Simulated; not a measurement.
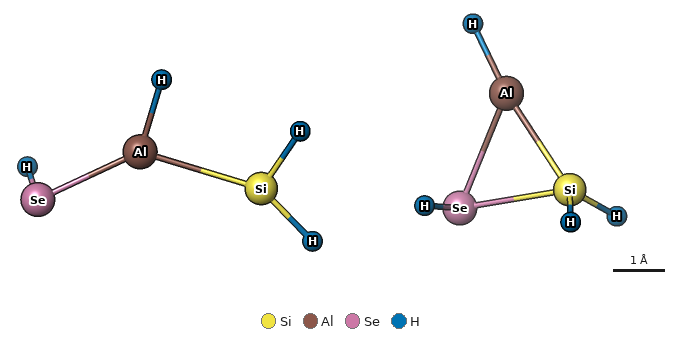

Two geometries of AlSiH₄Se (charge +1), drawn at one scale. One is the start of a relaxation, the other its converged end. The picture is a ball-and-stick view, seen at a tilt.

The calculation used RKS PBE0-D4/def2-TZVP. Settings: force threshold 0.005 eV/Å; at most 200 steps.

Which geometry has the lower energy?

Answer. The right one is the relaxed one. After 25 accepted moves (26 points after the start) the energy has fallen by 33.0 kcal/mol. Largest force component: 0.56 eV/Å at the start, 0.0034 eV/Å at the end. The line search rejected the trial step at point 23 of the run. The largest move after the best rigid fit is that of an H atom, 2.44 Å. By element the largest moves are H 2.44 Å, Se 1.79 Å, Al 1.34 Å, Si 0.63 Å. Some distances before and after: Se–Si 4.480 → 2.451 Å, Al–Se 2.265 → 2.528 Å, Al–Si 2.531 → 2.359 Å, H–Se 1.457 → 1.477 Å. Bond angles that change, for instance: Si–Al–H 89.9° → 171.2°, Si–Al–Se 138.1° → 60.1°, Al–Si–H 149.9° → 119.3°. Groups turn about Al–Se by about 155°.

The PBE0-D4/def2-TZVP relaxation behind this (7 atoms in its input) took 96 s (wall time) on 2 threads of Intel Xeon Platinum 8259CL. Launch command: `dft run in.yaml --threads 2 --pin off --events-out ev --progress --plain --max-ram 4352MiB`. The host was shared with other jobs. The program was a development build.
